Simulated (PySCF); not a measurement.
**C₅H₅F: a tour of settings**

Which settings matter for C₅H₅F (`C=C=C/C=C/F`)?

Computed with PySCF 2.14.0, with density-fitted response routines of our own, on a single molecule, in the gas phase or a continuum. Atoms count from 0, in the outputs and in this text.

## Step 1: The molecule as given

11 atoms, charge 0, multiplicity 1; geometry from: GFN2-xTB.

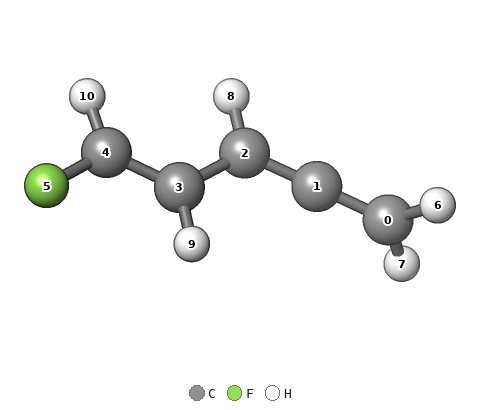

As it starts; carbon grey, fluorine green, hydrogen white, atoms numbered; sticks join atoms by distance.

## Step 2: Shielding tensors: PBE0/SBKJC-VDZ

The job: settings as JSON, then the geometry in Å.

```
{"job": {"kind": "nmr", "xc": "PBE0", "basis": "SBKJC-VDZ", "pop": true, "grid": 0, "scf": {"max_cycle": 96}}, "charge": 0, "multiplicity": 1}
C      2.564389    -0.254282     0.047515
C      1.338929     0.152324     0.065171
C      0.097128     0.559225     0.082283
C     -1.033602    -0.326422    -0.084404
C     -2.287605     0.106405    -0.064359
F     -3.326349    -0.732833    -0.222516
H      3.075968    -0.562222     0.946156
H      3.136405    -0.300727    -0.866110
H     -0.120313     1.610011     0.226510
H     -0.830239    -1.377182    -0.230195
H     -2.609286     1.128374     0.073985
```

Method: GIAO PBE0/SBKJC-VDZ NMR shielding, non-relativistic, gas phase.

Command:

```bash
$ OMP_NUM_THREADS=1 python probes_run.py task.json out
```

The driver reads the jobs from task.json and runs them one after another.

The program printed:

```text
final grid: 9616 points
cycle   1  E = -53.7578768201  dE = -1.760e+00  |g| = 2.645e+00  |ddm| = 1.467e+01
cycle   2  E = -52.3488788014  dE =  1.409e+00  |g| = 3.049e+00  |ddm| = 1.115e+01
cycle   3  E = -54.7602050454  dE = -2.411e+00  |g| = 1.089e+00  |ddm| = 8.226e+00
cycle   4  E = -55.1202915008  dE = -3.601e-01  |g| = 5.517e-01  |ddm| = 4.796e+00
cycle   5  E = -55.2174324452  dE = -9.714e-02  |g| = 1.454e-01  |ddm| = 2.272e+00
cycle   6  E = -55.2224202004  dE = -4.988e-03  |g| = 6.556e-02  |ddm| = 4.298e-01
cycle   7  E = -55.2236054066  dE = -1.185e-03  |g| = 1.309e-02  |ddm| = 1.584e-01
cycle   8  E = -55.2236546341  dE = -4.923e-05  |g| = 5.139e-03  |ddm| = 5.858e-02
cycle   9  E = -55.2236619035  dE = -7.269e-06  |g| = 2.004e-03  |ddm| = 2.037e-02
cycle  10  E = -55.2236630454  dE = -1.142e-06  |g| = 3.009e-04  |ddm| = 4.683e-03
cycle  11  E = -55.2236630720  dE = -2.656e-08  |g| = 1.192e-04  |ddm| = 1.441e-03
cycle  12  E = -55.2236630764  dE = -4.381e-09  |g| = 2.977e-05  |ddm| = 4.309e-04
cycle  13  E = -55.2236630766  dE = -2.407e-10  |g| = 3.675e-06  |ddm| = 1.132e-04
converged SCF energy = -55.2236630766

GIAO shielding tensors (ppm)
atom      isotropic    diamagn.    paramagn.     s11        s22        s33       span
  0 C          nan         nan         nan        nan        nan        nan        nan
  1 C          nan         nan         nan        nan        nan        nan        nan
  2 C          nan         nan         nan        nan        nan        nan        nan
  3 C          nan         nan         nan        nan        nan        nan        nan
  4 C          nan         nan         nan        nan        nan        nan        nan
  5 F          nan         nan         nan        nan        nan        nan        nan
  6 H       26.086      35.132      -9.046     15.289     30.380     32.589     17.300
  7 H       26.075      35.092      -9.017     15.259     30.368     32.597     17.337
  8 H       22.676      33.386     -10.710     15.153     25.957     26.918     11.765
  9 H       27.583      32.046      -4.463     21.345     30.675     30.728      9.383
 10 H       25.117      30.845      -5.728     20.931     25.543     28.878      7.948
```

Wall time 9.3 s (1 thread of Intel Xeon Platinum 8488C, shared host); peak memory 0.28 GiB.

A normal end doesn't make this result sound: the shieldings of some atoms came out as not-a-number; grid level 0 is too coarse; the basis SBKJC-VDZ leaves the core to a potential or lacks core functions, which properties at the nuclei need.

## Step 3: Nuclear shieldings: BLYP/pcSseg-1 in chloroform

Settings changed since step 2:

```diff
@@ -1,2 +1,2 @@
-{"job": {"kind": "nmr", "xc": "PBE0", "basis": "SBKJC-VDZ", "pop": true, "grid": 0, "scf": {"max_cycle": 96}}, "charge": 0, "multiplicity": 1}
+{"job": {"kind": "nmr", "xc": "BLYP", "basis": "pcSseg-1", "solvent": "chloroform", "pop": false, "grid": 3}, "charge": 0, "multiplicity": 1}
 C      2.564389    -0.254282     0.047515
```

With the program's defaults for keys left out, this is: GIAO BLYP/pcSseg-1 NMR shielding, non-relativistic, IEF-PCM chloroform.

The program printed:

```text
coarse grid: 9616 points
cycle   1  E = -293.0399330022  dE =  6.987e-01  |g| = 6.048e-01  |ddm| = 3.379e+00
cycle   2  E = -292.9319786653  dE =  1.080e-01  |g| = 9.218e-01  |ddm| = 1.277e+00
cycle   3  E = -293.1090013608  dE = -1.770e-01  |g| = 2.139e-01  |ddm| = 8.668e-01
cycle   4  E = -293.1208929017  dE = -1.189e-02  |g| = 6.179e-02  |ddm| = 2.244e-01
cycle   5  E = -293.1215697320  dE = -6.768e-04  |g| = 3.049e-02  |ddm| = 6.797e-02
cycle   6  E = -293.1217938285  dE = -2.241e-04  |g| = 3.698e-03  |ddm| = 2.715e-02
cycle   7  E = -293.1217955768  dE = -1.748e-06  |g| = 2.649e-03  |ddm| = 4.176e-03
final grid: 133896 points
cycle   8  E = -293.1873182140  dE = -3.425e-05  |g| = 8.324e-03  |ddm| = 4.502e-02
cycle   9  E = -293.1872830732  dE =  3.514e-05  |g| = 1.456e-02  |ddm| = 1.764e-02
cycle  10  E = -293.1873346391  dE = -5.157e-05  |g| = 2.875e-03  |ddm| = 1.255e-02
cycle  11  E = -293.1873365466  dE = -1.907e-06  |g| = 4.704e-04  |ddm| = 2.495e-03
cycle  12  E = -293.1873365850  dE = -3.836e-08  |g| = 2.424e-04  |ddm| = 5.248e-04
cycle  13  E = -293.1873366005  dE = -1.557e-08  |g| = 6.556e-05  |ddm| = 2.579e-04
cycle  14  E = -293.1873366016  dE = -1.063e-09  |g| = 1.383e-05  |ddm| = 7.280e-05
cycle  15  E = -293.1873366016  dE = -3.456e-11  |g| = 7.881e-06  |ddm| = 1.582e-05
converged SCF energy = -293.1873366016

GIAO shielding tensors (ppm)
atom      isotropic    diamagn.    paramagn.     s11        s22        s33       span
  0 C      100.397     263.120    -162.723     14.929    125.779    160.484    145.555
  1 C      -46.453     260.402    -306.856    -70.003    -42.838    -26.519     43.484
  2 C       86.805     260.200    -173.395     10.435     96.732    153.250    142.815
  3 C       62.527     254.205    -191.678    -29.624     79.131    138.074    167.698
  4 C       16.896     250.745    -233.850    -67.600     57.570     60.717    128.317
  5 F      273.669     470.464    -196.795    178.361    263.244    379.403    201.042
  6 H       26.602      29.827      -3.225     24.807     25.335     29.663      4.856
  7 H       26.602      29.818      -3.216     24.807     25.336     29.663      4.856
  8 H       25.935      31.448      -5.513     23.713     25.825     28.269      4.556
  9 H       25.811      32.192      -6.381     24.165     24.518     28.749      4.584
 10 H       24.560      30.155      -5.595     22.357     23.470     27.853      5.496
```

It took 23 s on 1 thread of Intel Xeon Platinum 8488C, shared host; peak memory 0.62 GiB.

The references, computed at this level on geometries of the same kind, shield at (ppm): 1H TMS 31.79, 13C TMS 178.7. Their shielding less the atom's gives the shift. The references are single molecules in the same continuum. Atoms listed in one row are averaged.

| atoms | environment | σ (ppm) | δ (ppm) |
| --- | --- | --- | --- |
| C1 | central carbon of an allene | -46.5 | 225.1 |
| C4 | alkene CH bonded to F | 16.9 | 161.8 |
| C3 | alkene CH | 62.5 | 116.2 |
| C2 | terminal carbon of a cumulated C=C=C unit | 86.8 | 91.9 |
| C0 | terminal carbon of a cumulated C=C=C unit | 100.4 | 78.3 |
| H10 | hydrogen on an alkene CH bonded to F | 24.56 | 7.23 |
| H9 | hydrogen on an alkene CH | 25.81 | 5.98 |
| H8 | hydrogen on a terminal carbon of a cumulated C=C=C unit | 25.94 | 5.85 |
| H6, H7 | hydrogen on a terminal carbon of a cumulated C=C=C unit | 26.60 | 5.19 |
| F5 | vinylic fluorine | 273.7 | – |

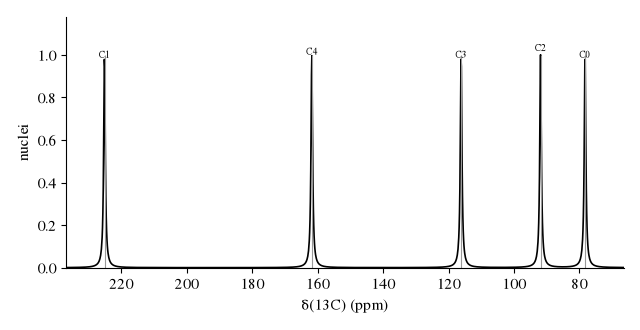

13C lines at the computed shifts, without couplings. Lines are broadened to a width of 0.59 ppm (Lorentzian).

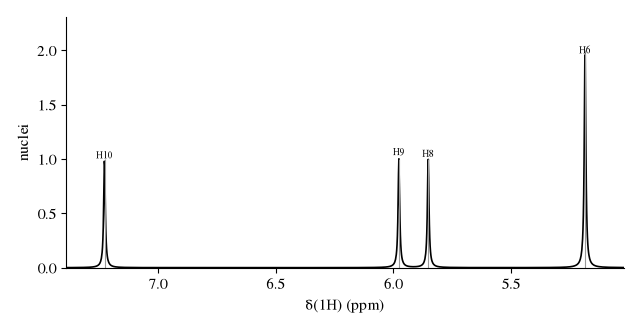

1H lines at the computed shifts, without couplings. Lines are broadened to a width of 0.01 ppm (Lorentzian).

## Step 4: TDDFT and polarisability: PBE0/aug-cc-pVDZ

Settings changed since step 3:

```diff
@@ -1,2 +1,2 @@
-{"job": {"kind": "nmr", "xc": "BLYP", "basis": "pcSseg-1", "solvent": "chloroform", "pop": false, "grid": 3}, "charge": 0, "multiplicity": 1}
+{"job": {"kind": "uv", "xc": "PBE0", "basis": "aug-cc-pVDZ", "nstates": 25, "ntriplets": 0, "tda": false, "scf": {"damp": 0.9, "max_cycle": 52}}, "charge": 0, "multiplicity": 1}
 C      2.564389    -0.254282     0.047515
```

Method: TDDFT PBE0/aug-cc-pVDZ, vertical, gas phase, core orbitals frozen in the response.

The program printed:

```text
damping 0.90 in the first 6 cycles
final grid: 94504 points
cycle   1  E = -292.9508279361  dE =  8.809e-01  |g| = 4.412e-01  |ddm| = 1.294e+01
cycle   2  E = -292.9676078063  dE = -1.678e-02  |g| = 3.428e-01  |ddm| = 2.661e-01
cycle   3  E = -292.9773622208  dE = -9.754e-03  |g| = 2.692e-01  |ddm| = 2.124e-01
cycle   4  E = -292.9831992164  dE = -5.837e-03  |g| = 2.138e-01  |ddm| = 1.730e-01
cycle   5  E = -292.9867910084  dE = -3.592e-03  |g| = 1.718e-01  |ddm| = 1.433e-01
cycle   6  E = -292.9873571333  dE = -5.661e-04  |g| = 1.823e-01  |ddm| = 1.202e+00
cycle   7  E = -292.9809914299  dE =  6.366e-03  |g| = 2.548e-01  |ddm| = 9.658e-01
cycle   8  E = -292.9937623179  dE = -1.277e-02  |g| = 2.875e-02  |ddm| = 5.358e-01
cycle   9  E = -292.9939695990  dE = -2.073e-04  |g| = 6.963e-03  |ddm| = 1.031e-01
cycle  10  E = -292.9939805179  dE = -1.092e-05  |g| = 1.868e-03  |ddm| = 1.937e-02
cycle  11  E = -292.9939814376  dE = -9.196e-07  |g| = 3.386e-04  |ddm| = 5.939e-03
cycle  12  E = -292.9939814508  dE = -1.324e-08  |g| = 2.706e-04  |ddm| = 1.523e-03
cycle  13  E = -292.9939814709  dE = -2.012e-08  |g| = 2.121e-05  |ddm| = 6.545e-04
cycle  14  E = -292.9939814710  dE = -1.058e-10  |g| = 1.055e-05  |ddm| = 8.506e-05
converged SCF energy = -292.9939814710

Static polarisability (au): isotropic 71.162, principal 42.170 50.069 121.248

Singlet excitations
state   eV       nm        f      main configurations
  1   5.1118    242.5   0.00001   H->L+1 0.76, H->L+2 0.12
  2   5.7287    216.4   0.00064   H-1->L 0.47, H->L+2 0.30, H->L+1 0.16
  3   5.7872    214.2   0.00009   H-1->L 0.47, H->L+2 0.44
  4   5.8091    213.4   0.76443   H->L 0.95
  5   6.0702    204.3   0.00062   H->L+3 0.80, H->L+2 0.10
  6   6.2900    197.1   0.00737   H->L+4 0.92
  7   6.5119    190.4   0.00469   H->L+5 0.86, H->L+7 0.10
  8   6.6965    185.1   0.00685   H->L+6 0.92
  9   6.8120    182.0   0.00783   H->L+7 0.79, H->L+5 0.11
 10   6.9435    178.6   0.06925   H-1->L+2 0.52, H-1->L+1 0.45
 11   7.1472    173.5   0.00141   H->L+8 0.94
 12   7.2998    169.8   0.23432   H-1->L+1 0.43, H-1->L+2 0.42
 13   7.5287    164.7   0.00002   H->L+9 0.96
 14   7.5759    163.7   0.00874   H->L+10 0.89
 15   7.7301    160.4   0.00083   H-1->L+5 0.82, H-1->L+7 0.12
 16   7.7306    160.4   0.08659   H-1->L+3 0.63, H-2->L 0.26
 17   7.8302    158.3   0.01775   H-1->L+4 0.64, H-2->L 0.14, H-1->L+3 0.09
 18   7.8514    157.9   0.01639   H->L+11 0.91
 19   7.9652    155.7   0.00046   H-2->L+1 0.56, H-1->L+7 0.16
 20   8.0120    154.7   0.00199   H-1->L+7 0.66, H-2->L+1 0.18
 21   8.0706    153.6   0.16506   H-2->L 0.34, H-1->L+4 0.26, H->L+15 0.09
 22   8.0920    153.2   0.00445   H-1->L+6 0.86, H-1->L+3 0.09
 23   8.1992    151.2   0.00266   H->L+12 0.91
 24   8.3305    148.8   0.00007   H-3->L 0.93
 25   8.5378    145.2   0.00031   H->L+13 0.68, H-2->L+2 0.18
```

It took 50 s on 1 thread of Intel Xeon Platinum 8488C, shared host; peak memory 0.7 GiB.

Despite heavy damping, the SCF converged in 14 cycles.

The orbitals next to the gap, with their largest atomic shares:

| orbital | eV | atoms |
| --- | --- | --- |
| HOMO−3 | -10.71 | F5 38 %, C4 24 %, C3 16 % |
| HOMO−2 | -9.40 | C2 28 %, C3 27 %, C1 13 % |
| HOMO−1 | -8.01 | C0 43 %, C1 36 %, C2 9 % |
| HOMO | -6.63 | C4 23 %, C1 21 %, C3 18 % |
| LUMO | -0.67 | C4 26 %, C1 19 %, C3 15 % |
| LUMO+1 | -0.11 | H8 20 %, C0 20 %, C1 16 % |
| LUMO+2 | 0.11 | H7 27 %, H6 27 %, C0 13 % |

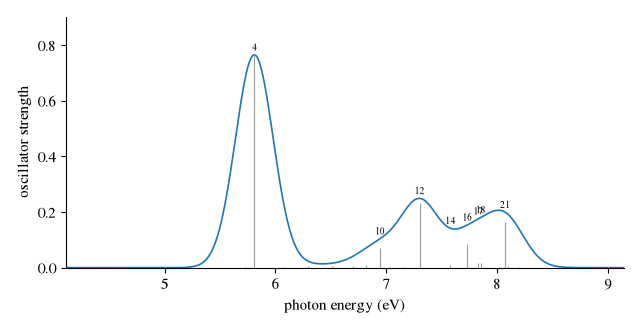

Absorption spectrum from the 25 singlet states computed; above the last one it falls off for lack of states. Lines are broadened to a width of 0.40 eV (Gaussian).

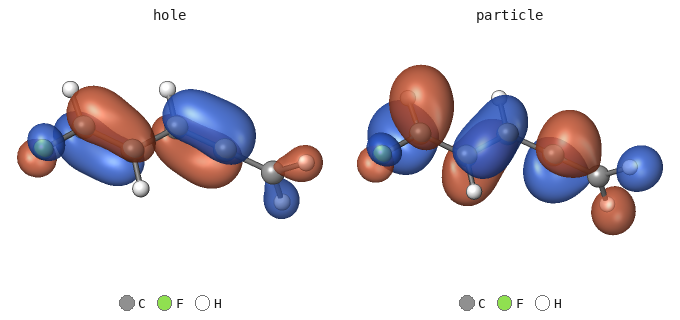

Leading natural transition orbitals of singlet state 4: the electron leaves the hole (left) for the particle orbital (right).

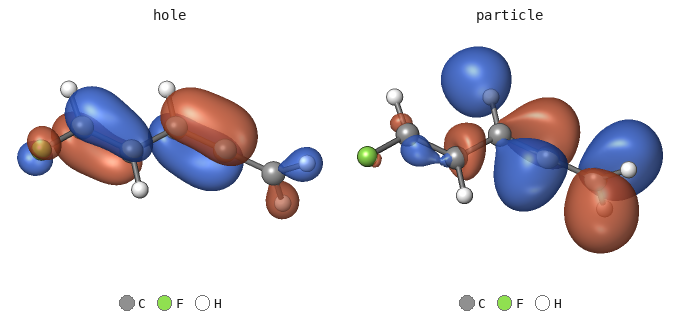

Leading natural transition orbitals of singlet state 1: the electron leaves the hole (left) for the particle orbital (right).

Ground-state properties from the same run:

| property | computed |
| --- | --- |
| dipole moment (D) | 1.48 |
| polarisability (Å³) | 10.55 |
| HOMO–LUMO gap (eV) | 5.96 |
| −ε(HOMO) (eV) | 6.63 |

The fields below are evaluated on a grid from the run's orbitals.

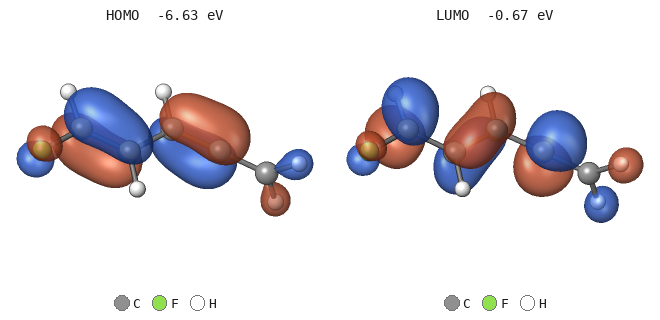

Frontier orbitals at PBE0/aug-cc-pVDZ; each surface holds 70 % of the orbital's density, blue and red mark the sign.

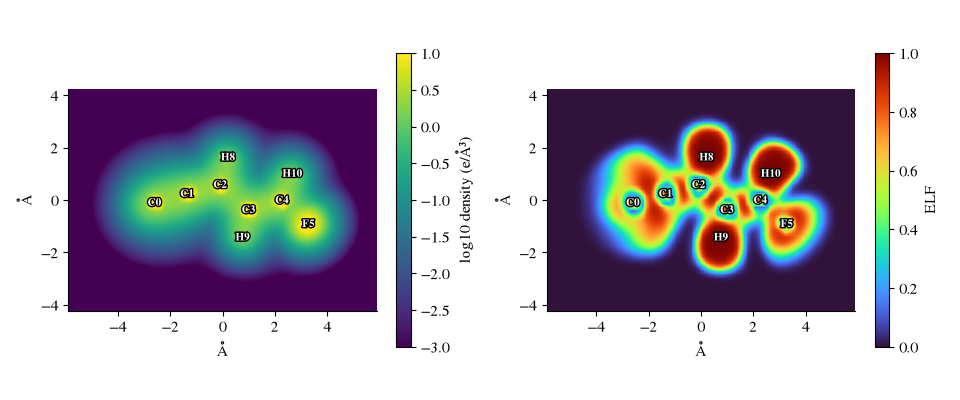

Density (left) and ELF (right) in a plane through or near 9 of the atoms.

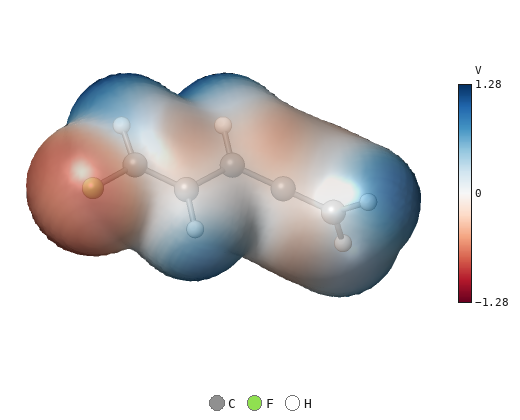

Electrostatic potential on the surface of density 0.002 e/bohr³; red is low, blue high. It runs from -0.73 V near F5 to 1.28 V near H10.

(Continued in part 2 of 2.)
